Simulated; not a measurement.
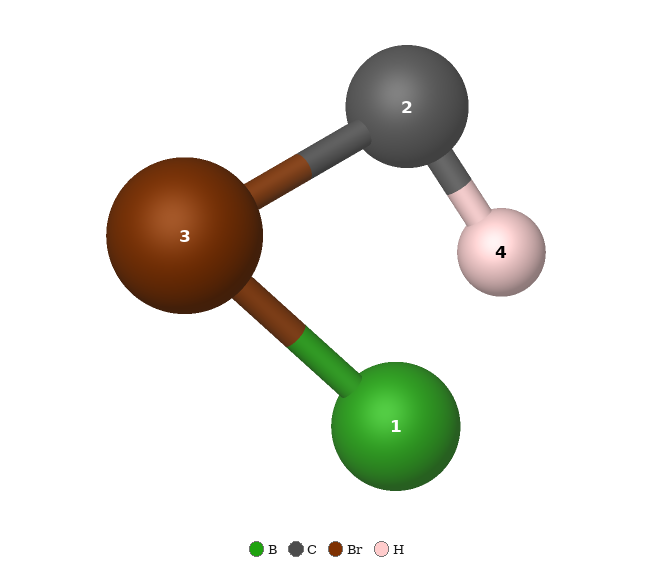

The atoms are numbered. State: neutral, doublet. The computed structure is the end point of a PBE0-D4/def2-TZVP optimisation. No frequency run is at hand to confirm it as a minimum.

What are the angles Br3–C2–H4, B1–Br3–C2?

```csv
angle,degrees
Br3–C2–H4,98.1
B1–Br3–C2,65.8
```

Run time: the PBE0-D4/def2-TZVP run behind this (4 atoms in its input) took 44 s on 2 threads of Arm Neoverse V2. The host was shared, and the program was a development build.
